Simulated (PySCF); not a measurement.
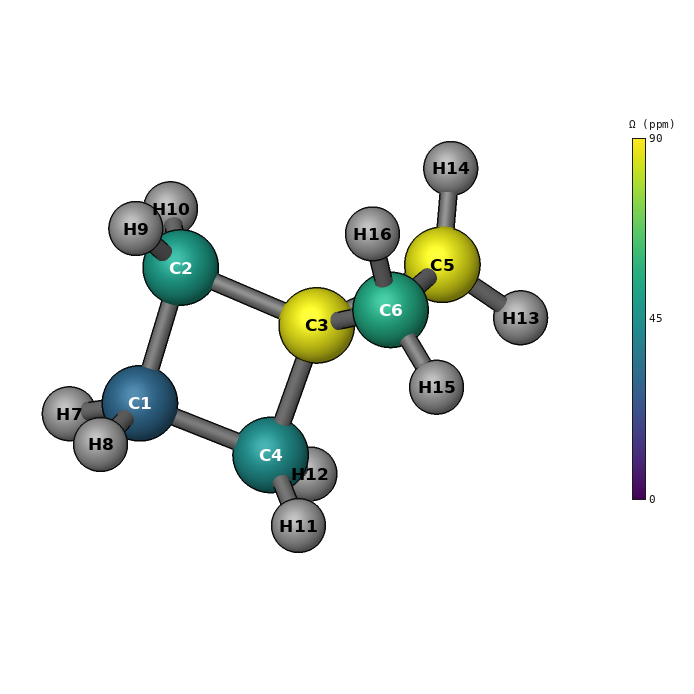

The C atoms are coloured by the span of their shielding tensor. Geometry: a frame of a GFN2-xTB molecular-dynamics simulation, not a minimum. Level of theory: GIAO PBE0/pcSseg-1 NMR shielding, non-relativistic, gas phase (PySCF 2.14.0). Principal shieldings σ11 ≤ σ22 ≤ σ33, span Ω = σ33 − σ11, skew κ = 3(σiso − σ22)/Ω.

Give the shielding tensors of the C atoms.

```json
{"atom": "C1", "σ11": "151.7", "σ22": "163.0", "σ33": "182.1", "σiso": "165.6", "Ω": "30.5", "κ": "0.25"}
{"atom": "C2", "σ11": "130.2", "σ22": "150.3", "σ33": "180.4", "σiso": "153.6", "Ω": "50.2", "κ": "0.20"}
{"atom": "C3", "σ11": "117.7", "σ22": "139.9", "σ33": "204.5", "σiso": "154.1", "Ω": "86.8", "κ": "0.49"}
{"atom": "C4", "σ11": "130.3", "σ22": "147.2", "σ33": "174.8", "σiso": "150.8", "Ω": "44.5", "κ": "0.24"}
{"atom": "C5", "σ11": "136.2", "σ22": "173.0", "σ33": "222.6", "σiso": "177.3", "Ω": "86.4", "κ": "0.15"}
{"atom": "C6", "σ11": "139.9", "σ22": "180.1", "σ33": "194.6", "σiso": "171.5", "Ω": "54.6", "κ": "−0.47"}
```

Shieldings and span in ppm.

Run time: the PBE0/pcSseg-1 NMR shielding run behind this (16 atoms in its input) took 25 s of wall time on one thread of Arm Neoverse N1, with a peak memory of 0.74 GiB. The host was shared with other jobs.
